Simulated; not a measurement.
# What other settings do to the phonons of AlH3 (model cell, started as ReO3 type)

Which inputs matter for the phonons of AlH3 (model cell, started as ReO3 type), and which break the run?

Method: DFT PBEsol, scalar-relativistic, plane waves, PAW.

The structure was built from a prototype and need not be the compound's stable phase.

### Step 1. Starting point

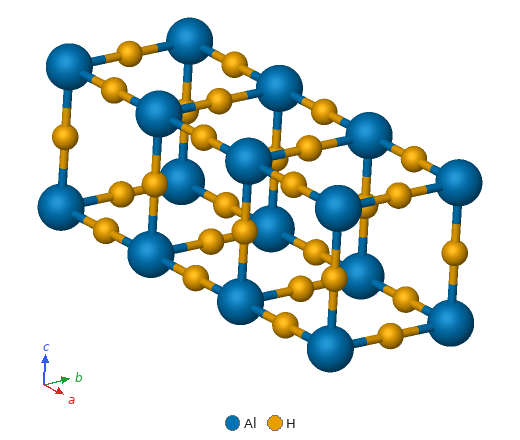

The cell as given, slightly off an axis (aluminium blue, hydrogen orange). 3×1×1 cells are drawn. Some periodic images of atoms are drawn too.

### Step 2. Modes at Γ

The cell comes from relaxations at this level that are not shown. The zone centre comes first: it holds the modes that light can see, as far as symmetry allows. The response to a homogeneous field gives the Born charges and the dielectric tensor, and its change with displacement the Raman tensors.

The input, input.yaml:

```yaml
crystal:
  lattice:
    - [3.4120061138, 0.0, 0.0]
    - [0.0, 3.4120061138, 0.0]
    - [0.0, 0.0, 3.4120061138]
  atoms:
    - { symbol: Al, position: [0.0, 0.0, 0.0] }
    - { symbol: H, position: [0.5, 0.0, 0.0] }
    - { symbol: H, position: [0.0, 0.5, 0.0] }
    - { symbol: H, position: [0.0, 0.0, 0.5] }
kpoints:
  mp_grid: { grid: [12, 12, 12] }
hamiltonian:
  xc: pbesol
scf:
  occupations: { method: fixed }
output:
  eigenvalues: true
phonons:
  method: dfpt
  dielectric: true
  rigid_motions: translations
  raman: true
```

Run with:

```sh
$ dft run input.yaml --threads 4 --pin off --max-ram 7168MiB --backend cpu --events-out ev --progress --plain --runs-dir out
```

Numbers of over 12 decimals in the logs are rounded to 6 here.

The log of the run:

```text
Engine: dft, aarch64-unknown-linux-gnu
Pseudopotentials: kind: paw
Pseudopotential: Al, paw, valence charge 3, recommended cutoff 420 eV (normal), Al.paw
Pseudopotential: H, paw, valence charge 1, recommended cutoff 420 eV (normal), H.paw
Functional definition: PBEsol
  exchange = pbesol_x
  correlation = pbesol_c
Crystal: 4 atoms, lattice volume = 39.722 Å³
Basis set: ecut = 420 eV, 751 PW (Γ), exchange–correlation on 48×48×48 points (8 copies of the dense FFT grid, shifted against one another)
Bands: 7, of which v1, the nominal top of the filled ones, is band 3 counted from 1 (2 counted from 0)
Symmetry: 48 space group operations
k-points: 518 of 1728 (irreducible under 2 space group operations, time reversal used)
Non-local potential: Al, projectors of the file, l = 0: 2, l = 1: 2, l = 2: 1
Non-local potential: H, projectors of the file, l = 0: 2, l = 1: 1
PAW form: soft (Blöchl's): semilocal exchange-correlation on the pseudo side does not see the compensation charge
PAW frozen core: Al, regenerated for the run's functional, and the local potential with it (the file was generated under x = pbe(κ = 0.804, μ = 0.219515), c = pbe(β = 0.066725))
PAW one-centre angular grid: Al, 110 points (default); XC on 64 Gauss nodes
PAW one-centre angular grid: H, 110 points (default); XC on 64 Gauss nodes
Initial density: superposition of atomic densities (neutral atoms: chi_scale 0, normalization atom), corrected by the library's trained network
Initial wavefunctions: pseudopotential atomic-orbital guess
Functional: x = pbesol(κ = 0.804, μ = 0.123457), c = pbesol(β = 0.046)
SCF iter   1: F=—  HF=-571.346051 eV  |F-HF|=—  |Δ(HF+E_count)|=         —  Δρ=7.59e-3  dr2=1.52e-2  ethr=1.77e-3  ⟨swp⟩=4.3  Hψ=26780  notcnv=0  defer=861
preconditioner: auto → none  [insulator: Δε(μ)=0.405 eV  Ē_g=10.793 eV  n_scr=6 (ndim 8)  ℏωp=14.4 eV  f_vac=0.013  ε∞_Penn≈2.8]
SCF iter   2: F=—  HF=-571.342029 eV  |F-HF|=—  |Δ(HF+E_count)|=   4.02e-3  Δρ=2.56e-3  dr2=1.71e-3  ethr=2.53e-4  ⟨swp⟩=1.9  Hψ=8608  notcnv=0  defer=862
SCF iter   3: F=—  HF=-571.341690 eV  |F-HF|=—  |Δ(HF+E_count)|=   3.39e-4  Δρ=1.52e-4  dr2=5.71e-6  ethr=2.86e-5  ⟨swp⟩=3.0  Hψ=6223  notcnv=0  defer=1029
SCF iter   4: F=—  HF=-571.341704 eV  |F-HF|=—  |Δ(HF+E_count)|=   1.45e-5  Δρ=2.80e-5  dr2=1.82e-7  ethr=9.51e-8  ⟨swp⟩=2.1  Hψ=5771  notcnv=0  defer=233
SCF iter   5: F=—  HF=-571.341705 eV  |F-HF|=—  |Δ(HF+E_count)|=   8.29e-7  Δρ=2.14e-6  dr2=1.57e-9  ethr=3.03e-9  ⟨swp⟩=2.1  Hψ=5135  notcnv=0
SCF iter   6: F=-571.341705 eV  HF=-571.341705 eV  |F-HF|=6.71e-12  |Δ(HF+E_count)|=   4.88e-9  Δρ=2.94e-7  dr2=3.43e-11  ethr=1.67e-12  ⟨swp⟩=8.8  Hψ=22497  notcnv=0
SCF 1 converged in 6 iterations: F = -571.341705 eV  dr2 = 3.43e-11
  greatest PAW one-centre occupation: 0.389 electrons in one spin orbital (limit 2), on the Al atom at site 0 (counted from 0), in its partial waves of l = 0
DFPT response loops at Γ: preconditioner auto → none (the input reference at scf.mixing.eps_inf says where Resta's filter doesn't serve); β = 0.50; Broyden in place of MSR1
── the response to a field inside a basis, on 12×12×12 k-points: an SCF that follows is theirs, and a resumed run solves both again ──
Bands: 4, of which v1, the nominal top of the filled ones, is band 3 counted from 1 (2 counted from 0)
k-points: 56 of 1728
Initial density: handed on by an earlier stage of this run
Initial wavefunctions: pseudopotential atomic-orbital guess (no wavefunctions were taken with the density)
Eigensolver: Dense (56 Hₖ)
SCF iter   1: F=—  HF=-571.342731 eV  |F-HF|=—  |Δ(HF+E_count)|=         —  Δρ=2.67e-4  dr2=4.28e-6  ethr=1.00e-1
preconditioner: auto → none  [insulator: Δε(μ)=0.847 eV  Ē_g=8.165 eV  n_scr=6 (ndim 8)  ℏωp=14.4 eV  f_vac=0.019  ε∞_Penn≈4.1]
SCF iter   2: F=—  HF=-571.342736 eV  |F-HF|=—  |Δ(HF+E_count)|=   5.02e-6  Δρ=1.34e-4  dr2=1.05e-6  ethr=7.13e-8
SCF iter   3: F=—  HF=-571.342738 eV  |F-HF|=—  |Δ(HF+E_count)|=   1.92e-6  Δρ=4.28e-6  dr2=2.05e-9  ethr=1.74e-8
SCF iter   4: F=-571.342738 eV  HF=-571.342738 eV  |F-HF|=1.35e-11  |Δ(HF+E_count)|=   2.87e-9  Δρ=1.30e-7  dr2=4.57e-12  ethr=3.41e-11
SCF 1 converged in 4 iterations: F = -571.342738 eV  dr2 = 4.57e-12
DFPT response loops at Γ: mixed as the last ones told, above
DFPT response loops at Γ: mixed as the last ones told, above
DFPT response loops at Γ: mixed as the last ones told, above
SCF converged after 6 iterations
Free energy (F): -571.341705 eV
Harris-Foulkes:  -571.341705 eV  (|F-HF|=6.71e-12)
Internal energy: -571.341705 eV  (E = F + TS)
E sigma→0 (E₀):  -571.341705 eV
Fermi energy:    0.728613 eV
--- Per-component energies (eV) ---
  E_band       = -18.598066
  E_kinetic    = 65.496362
  E_local      = -63.036785  (includes V_loc(G=0)·N_el)
  E_nonlocal   = 14.156225
  E_hartree    = 17.013535
  E_xc         = -65.917776
  E_vxc        = -63.728521  (∫ρ·V_xc dr)
  E_paw        = -456.203927  (= ΣΔE_a)
  E_vpaw       = -5.508182  (= ΣTr[D̂ρ^β])
  E_aug_tail   = -0.004236  (compensation charges beyond the density's cutoff)
  E_ewald      = -82.864241
  E_core_change = 0.019139  (= ΣΔE_core)
  E_smearing   = -0.000000  (= −TS)
  E_closure    = 0.000000  (closes the sum)
  Σ components = -571.341705   (vs F -571.341705, Δ=0.00e0)
--- Band table (eV; the first three rows and the last of 518) ---
  k-point 0: bands = ["-8.0823", "0.3638", "0.3638", "6.0327", "6.0327", "6.0327", "10.4661"]
  k-point 1: bands = ["-8.0084", "0.0491", "0.3865", "6.0974", "6.0974", "6.2303", "10.7498"]
  k-point 2: bands = ["-7.7901", "-0.7317", "0.4497", "6.2872", "6.2872", "6.7103", "11.5067"]
  k-point 517: bands = ["-2.3970", "-2.3970", "-2.3970", "1.2268", "6.2766", "6.2766", "6.2766"]
--- Phonons (Γ-DFPT): 3 representative perturbations + reference, on 518 of 1728 k-points (Σ response iterations 11) ---
  k mesh reduced under 2 symmetry operations, with k and −k counted as one. Each operation leaves every solved perturbation unchanged. A smaller set is not considered because the run solves the response to a homogeneous field
  ASR residual: 1.583e-4 → 0.000e0 eV/Å²; symmetrization residual: 1.410e-7 eV/Å²
  ASR residual per site (eV/Å²): 1.58e-4 1.16e-4 1.16e-4 1.16e-4
  Γ frequencies (cm⁻¹): 0.00 0.00 0.00 492.27 492.27 492.27 571.66 571.66 571.66 1863.63 1863.63 1863.63
  ε∞ (high-frequency dielectric tensor):
        4.055803     0.000000     0.000000
        0.000000     4.055803     0.000000
        0.000000     0.000000     4.055803
  ε⁰ (static dielectric tensor: ions relaxed, cell fixed):
       11.692294     0.000000    -0.000000
        0.000000    11.692294    -0.000000
       -0.000000    -0.000000    11.692294
  ε⁰ − ε∞ (ionic part):
        7.636491     0.000000    -0.000000
        0.000000     7.636491    -0.000000
       -0.000000    -0.000000     7.636491
  softest optical mode at Γ: 492.27 cm⁻¹; the repairs (sum rule, projections) moved no ω² at Γ by more than (5.64 cm⁻¹)²
  Born effective charges Z* (e; rows j = field, columns β = displacement):
    site 0:
         2.79501   -0.00000   -0.00000
         0.00000    2.79501    0.00000
         0.00000   -0.00000    2.79501
    site 1:
        -1.61767   -0.00000    0.00000
        -0.00000   -0.58867    0.00000
         0.00000    0.00000   -0.58867
    site 2:
        -0.58867    0.00000    0.00000
         0.00000   -1.61767    0.00000
         0.00000    0.00000   -0.58867
    site 3:
        -0.58867    0.00000    0.00000
        -0.00000   -0.58867    0.00000
         0.00000    0.00000   -1.61767
  Z* charge neutrality: 2.389e-6 e pre-enforcement
  k-mesh period / interband length: 40.9 Å / 1.80 Å = 22.74 at k = (-0.5000, -0.5000, -0.5000), direct gap 3.624 eV — 14 or more, which is no proof of convergence
  Raman tensors (in the event stream and the table raman_tensors.tsv): an entry may err by 1.2e-3 Å², one of the second-order susceptibility by 1.1e-19 pm/V (basis, points and sum rule); their sum over the sites missed zero by 1.041e-20 Å² ahead of its enforcement
  optical modes at Γ without the LO–TO term, one row a degenerate level:
      ω (cm⁻¹)  modes    IR ((D/Å)²/amu)  static Raman (Å⁴/amu)  depolarisation
        492.27      3            92.5989                 0.0000               —
        571.66      3             0.0000                 0.0000               —
       1863.63      3           154.7096                 0.0000               —
  optical modes at Γ + LO–TO along q̂ = [1.0000, 0.0000, 0.0000]:
      ω (cm⁻¹)  modes    IR ((D/Å)²/amu)  static Raman (Å⁴/amu)  depolarisation
        492.27      2            61.7326                 0.0000               —
        571.66      3             0.0000                 0.0000               —
        757.03      1            19.7931                 0.0000               —
       1863.63      2           103.1397                 0.0000               —
       2057.60      1            62.6430                 0.0000               —
  optical modes at Γ + LO–TO along q̂ = [0.0000, 1.0000, 0.0000]:
      ω (cm⁻¹)  modes    IR ((D/Å)²/amu)  static Raman (Å⁴/amu)  depolarisation
        492.27      2            61.7326                 0.0000               —
        571.66      3             0.0000                 0.0000               —
        757.03      1            19.7931                 0.0000               —
       1863.63      2           103.1397                 0.0000               —
       2057.60      1            62.6430                 0.0000               —
  optical modes at Γ + LO–TO along q̂ = [0.0000, 0.0000, 1.0000]:
      ω (cm⁻¹)  modes    IR ((D/Å)²/amu)  static Raman (Å⁴/amu)  depolarisation
        492.27      2            61.7326                 0.0000               —
        571.66      3             0.0000                 0.0000               —
        757.03      1            19.7931                 0.0000               —
       1863.63      2           103.1397                 0.0000               —
       2057.60      1            62.6430                 0.0000               —
```

Wall time 24 s (4 threads of Arm Neoverse V2, shared host); peak memory 0.73 GiB; 92 s of CPU time.

In the SCF lines HF is the Harris–Foulkes energy and dr2 the Hartree energy of the density residual, in eV; the loop may stop once dr2 is under the threshold and the program's other checks hold. Hψ counts applications of the Hamiltonian.

Numbers from this step:

* gap on the k-mesh: 0.4981 eV
* volume per atom: 9.930 Å³
* sum-rule residual before enforcement: 1.58e-4 eV/Å²
* miss of the charge sum rule: 2.39e-6 e
* point group: m-3m
* highest optical mode at the zone centre (no LO-TO term): 1864 cm⁻¹
* lowest optical zone-centre mode: 492.3 cm⁻¹
* mean high-frequency dielectric constant: 4.056
* largest Born charge (third of the trace): 2.795 e
* mean static dielectric constant: 11.69
* top of the zone-centre spectrum with the field: 2058 cm⁻¹

Without the LO-TO term. Patterns of degenerate modes are one choice out of their space. Modes at Γ, with each element's share of the kinetic energy:

```csv
mode,frequency (cm⁻¹),symmetry,Al %,H %
1,0.0,acoustic,90,10
2,0.0,acoustic,90,10
3,0.0,acoustic,90,10
4,492.3,T1u,8,92
5,492.3,T1u,8,92
6,492.3,T1u,8,92
7,571.7,T2u,0,100
8,571.7,T2u,0,100
9,571.7,T2u,0,100
10,1863.6,T1u,2,98
11,1863.6,T1u,2,98
12,1863.6,T1u,2,98
```

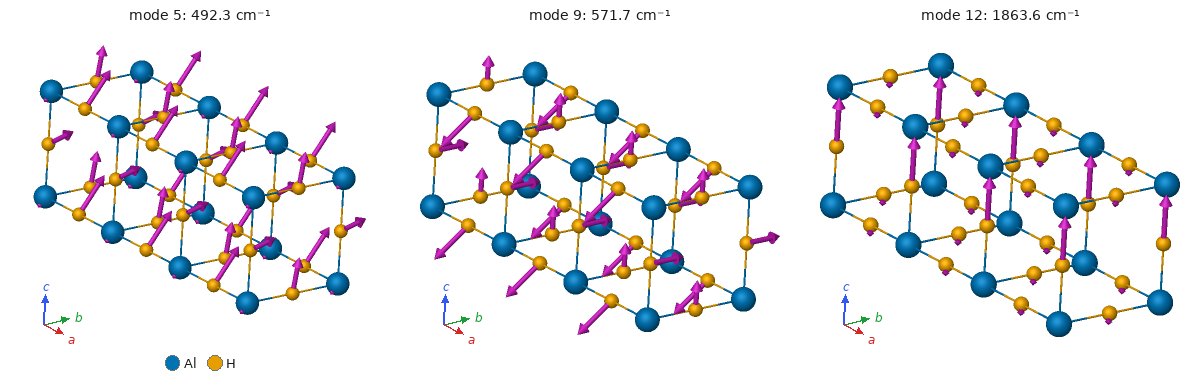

Displacement patterns of modes 5, 9 and 12 at Γ; arrows are exaggerated. 3×1×1 cells are drawn. Some periodic images of atoms are drawn too.

Before it was imposed, the acoustic sum rule was missed by 1.6e-4 eV/Å² and the charge sum rule by 2.4e-6 e. Small misses are needed for a sound result but don't prove that mesh and cutoff are converged. The lowest optical mode is real, 492 cm⁻¹.

### Step 3. Phonons on a q mesh

Stability and thermal properties need the whole zone. Linear response on a 4×4×4 q mesh gives force constants as far as a supercell of that size would, and the tensors from the zone-centre run are typed in so that the long-range dipole term is interpolated apart.

input.yaml, the sections that differ from step 2:

```yaml
phonons:
  method: dfpt
  qmesh: [4, 4, 4]
  temperatures: { t_max: 1000, t_step: 50 }
  qpath:
    path:
      - [[0.0, 0.0, 0.0], [0.0, 0.5, 0.0], [0.5, 0.5, 0.0], [0.0, 0.0, 0.0], [0.5, 0.5, 0.5], [0.0, 0.5, 0.0]]
      - [[0.5, 0.5, 0.5], [0.5, 0.5, 0.0]]
    npoints: 10
  non_analytic_term:
    high_frequency_dielectric_tensor: [[4.0558, 0.0, 0.0], [0.0, 4.0558, 0.0], [0.0, 0.0, 4.0558]]
    born_effective_charges:
      - { species: Al, tensor: [[2.795, 0.0, 0.0], [0.0, 2.795, 0.0], [0.0, 0.0, 2.795]] }
      - { species: H, tensor: [[-1.6177, 0.0, 0.0], [0.0, -0.5887, 0.0], [0.0, 0.0, -0.5887]] }
      - { species: H, tensor: [[-0.5887, 0.0, 0.0], [0.0, -1.6177, 0.0], [0.0, 0.0, -0.5887]] }
      - { species: H, tensor: [[-0.5887, 0.0, 0.0], [0.0, -0.5887, 0.0], [0.0, 0.0, -1.6177]] }
    source: "zone-centre run at this cell"
# crystal, kpoints, hamiltonian, scf, output: as in step 2
```

The log of the run:

```text
[...]
Crystal: 4 atoms, lattice volume = 39.722 Å³
Basis set: ecut = 420 eV, 751 PW (Γ), exchange–correlation on 48×48×48 points (8 copies of the dense FFT grid, shifted against one another)
Bands: 7, of which v1, the nominal top of the filled ones, is band 3 counted from 1 (2 counted from 0)
Symmetry: 48 space group operations
k-points: 84 of 1728
[...]
SCF iter   1: F=—  HF=-571.346057 eV  |F-HF|=—  |Δ(HF+E_count)|=         —  Δρ=7.59e-3  dr2=1.51e-2  ethr=1.77e-3  ⟨swp⟩=4.3  Hψ=4336  notcnv=0  defer=137
[...]
SCF iter   7: F=-571.341705 eV  HF=-571.341705 eV  |F-HF|=0.00e0  |Δ(HF+E_count)|=  1.50e-11  Δρ=1.71e-8  dr2=6.84e-14  ethr=1.00e-12  ⟨swp⟩=6.8  Hψ=3138  notcnv=0
SCF 1 converged in 7 iterations: F = -571.341705 eV  dr2 = 6.84e-14
[...]
NSCF: frozen V_eff on 84 k-points
[...]
DFPT response loops at q = (0, 0, 0) (fractional): preconditioner auto → none (the input reference at scf.mixing.eps_inf says where Resta's filter doesn't serve); β = 0.50; Broyden in place of MSR1
[...]
SCF converged after 7 iterations
Free energy (F): -571.341705 eV
[...]
Internal energy: -571.341705 eV  (E = F + TS)
E sigma→0 (E₀):  -571.341705 eV
Fermi energy:    0.728612 eV
[...]
--- Band table (eV; the first three rows and the last of 84) ---
[...]
--- Phonons (Γ-DFPT): 3 representative perturbations + reference (Σ response iterations 10) ---
  ASR residual: 8.009e-5 → 0.000e0 eV/Å²; symmetrization residual: 5.766e-8 eV/Å²
  ASR residual per site (eV/Å²): 8.01e-5 4.22e-5 4.22e-5 4.22e-5
[...]
--- Phonons (arbitrary-q DFPT): 10 irreducible q on the 4×4×4 mesh ---
  q = [0.0000, 0.0000, 0.0000] (star 1, of the zone-centre solve; hermiticity 9.43e-9, symmetrization 3.49e-15): -0.00 0.00 0.00 492.27 492.27 492.27 571.66 571.66 571.66 1863.63 1863.63 1863.63
  q = [0.0000, 0.0000, 0.2500] (star 6, 7 solved perturbations in 3612 linear systems a pass and spin channel, the states on 588 of 1728 k-point pairs; hermiticity 1.14e-8, symmetrization 3.39e-15): 103.27 103.27 248.02 516.32 516.32 582.19 582.19 591.26 762.54 1867.31 1867.31 2047.54
[...]
q = [0.0000, 0.2500, -0.5000] (star 12, 12 solved perturbations on 588 of 1728 k-point pairs; hermiticity 8.60e-9, symmetrization 1.09e-10): 163.29 242.41 287.73 397.36 571.82 598.10 615.50 683.55 795.59 1704.88 1874.05 2084.69
[...]
sum rule: each row above includes the acoustic sum rule's correction from the zone centre's row sums; it moved no ω² by more than (3.38 cm⁻¹)²
  mesh force constants: q→R imaginary residual 3.09e-43; ASR residual 8.009e-5 → 0.000e0 eV/Å²; symmetrization residual 1.599e-14 eV/Å²
  interpolated dispersion: 63 rows × 12 modes
  density of states and harmonic sums: on the 20×20×20 q-mesh, interpolated from the force constants of a 4×4×4 supercell (with the dipole–dipole term of supplied tensors)
  largest difference from the sums on the solved wave vectors: F 4.29e-3 eV, S 1.32e-5 and C_V 9.29e-6 eV/K
  zero-point energy: 0.608012 eV/cell   skipped modes (ω ≤ 0): 122, of them read as no rigid motion or as one in doubt: 119 (3.400e-1 modes/cell left out, lowest -314.74 cm⁻¹)   left out of the sums: 2.84e-2 of the cell's modes: C_V's classical limit lies that fraction below 3 k_B per atom; for a crystal, a wire or a layer, F and S can be off by more, and a phonons.interpolated_qmesh denser along its periods is the remedy for the sampling
```

Elapsed: 91 s, on 4 threads; peak memory 1.2 GiB; 5.9 min of CPU time.

This step gave:

```
gap on the k-mesh                                       : 0.4982 eV
sum-rule residual before enforcement                    : 8.01e-5 eV/Å²
lowest frequency on the path                            : -314.7 cm⁻¹
highest frequency on the path or at a solved wavevector : 2152 cm⁻¹
lowest mode on the q mesh (acoustic modes at Γ apart)   : -314.7 cm⁻¹
```

Frequencies (cm⁻¹) solved at each irreducible wavevector; negative means imaginary. Frequencies by wavevector, by row:

| q in reciprocal lattice units | star | mode 1 | mode 2 | mode 3 | mode 4 | mode 10 | mode 11 | mode 12 |
| --- | --- | --- | --- | --- | --- | --- | --- | --- |
| 0 0 0 | 1 | 0 | 0 | 0 | 492.3 | 1864 | 1864 | 1864 |
| 0 0 0.25 | 6 | 103.3 | 103.3 | 248 | 516.3 | 1867 | 1867 | 2048 |
| 0 0 -0.5 | 3 | 139.9 | 139.9 | 353.8 | 538 | 1871 | 1871 | 2036 |
| 0 0.25 0.25 | 12 | 139.7 | 219.2 | 281.8 | 403 | 1759 | 1871 | 2081 |
| 0 0.25 -0.5 | 12 | 163.3 | 242.4 | 287.7 | 397.4 | 1705 | 1874 | 2085 |
| 0 -0.5 -0.5 | 3 | -314.2 | 180.3 | 378.4 | 378.4 | 1515 | 1878 | 2100 |
| 0.25 0.25 0.25 | 8 | 227 | 227 | 322 | 354.8 | 1761 | 1761 | 2111 |
| 0.25 0.25 -0.5 | 12 | 222.1 | 247.5 | 253.1 | 322.9 | 1686 | 1763 | 2120 |
| 0.25 -0.5 -0.5 | 6 | -314.6 | 233 | 233 | 324.6 | 1552 | 1745 | 2135 |
| -0.5 -0.5 -0.5 | 1 | -314.7 | -314.7 | -314.7 | 430.9 | 1584 | 1584 | 2152 |

Symmetry leaves 10 wavevectors to solve. The lowest mode among them, the acoustic zeros apart, lies at q = (-0.5, -0.5, -0.5) and is imaginary, 314.7i cm⁻¹, so the energy falls along it.

(Part 1 of 2 ends here.)

[Logs are printed without paths, hosts, clocks, repeated set-up lines and the standing remarks that a program may print on its own settings, such as how far it seeks lower states.]

[Hosts, paths, dates, database ids (printed as entryN), source tags and the programs' standing remarks are cut or masked in the printed files.]
